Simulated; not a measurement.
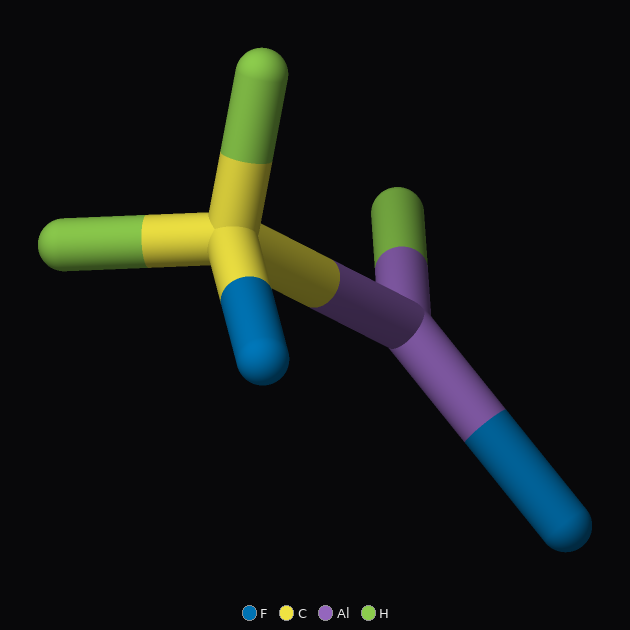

Starting geometry of the run.

The calculation was set up as follows.

```yaml
crystal:
  periodic: [false, false, false]
  atoms:
    - {symbol: F, position_ang: [-1.721665, 0.760984, 0.034035]}
    - {symbol: C, position_ang: [-0.340088, 0.803436, -0.134198]}
    - {symbol: Al, position_ang: [0.519530, -0.954016, 0.129801]}
    - {symbol: F, position_ang: [-0.406123, -2.263023, 0.504921]}
    - {symbol: H, position_ang: [-0.132537, 1.197473, -1.138600]}
    - {symbol: H, position_ang: [0.064008, 1.549197, 0.564190]}
    - {symbol: H, position_ang: [2.077975, -1.162050, -0.005950]}
basis:
  gaussian: {orbitals: "6-31G*"}
hamiltonian: {xc: {name: PBE}, dispersion: d3bjatm}
md: {timestep: 2 fs, n_steps: 20, ensemble: nvt_langevin, temperature: 300, initial_velocities: maxwell_boltzmann, friction: 0.01, seed: 31}
```

It was started with:

```sh
dft run in.yaml --threads 2 --pin off --events-out ev --progress --plain --max-ram 4352MiB
```

Output (its end):

```
mean field -13106.48389835 eV, -481.6543993706 hartree, gradient 2.3e-5 eV, S^2 0.000000; 1 other end points of the search recorded, 0 dependent functions left out
the calculation of the forces begins
reference -13106.48394262 eV, -481.6544009974 hartree; 20, 20 occupied and 50, 50 virtual orbitals, 759 factors
md step    20: t =    40.00 fs  T =   136.8 K  F+E_penalty+E_count = -13106.57251186 eV  E_kin = 0.123809 eV  (26 SCF iters, 3 dispersion substeps)
Total energy: -13106.57255612 eV, -481.6576574836 hartree
Atom 0 at    -1.774141     0.766940     0.101503 Å, force     0.076583     0.085458     0.106645 eV/Å
Atom 1 at    -0.388529     0.814061    -0.137129 Å, force     0.110013    -0.029923     0.198425 eV/Å
Atom 2 at     0.507436    -0.956031     0.117326 Å, force    -0.067340     0.603750     0.059113 eV/Å
Atom 3 at    -0.193952    -2.335950     0.665437 Å, force    -0.733238    -0.597770     0.278869 eV/Å
Atom 4 at    -0.241007     1.102209    -1.203573 Å, force     0.109918     0.252297     0.200292 eV/Å
Atom 5 at     0.092527     1.600982     0.527305 Å, force    -0.365159    -0.426887    -0.580530 eV/Å
Atom 6 at     2.014019    -1.210588    -0.107804 Å, force     0.869223     0.113075    -0.262813 eV/Å
Dipole moment:     0.290096     0.304931    -0.164574 e Å
```

The calculation finished and met its thresholds.

Run time: the run behind this (7 atoms in its input) took 22 s (wall time) on 2 threads of Arm Neoverse V1. The host was shared, so the time is rough. The program was a development build.
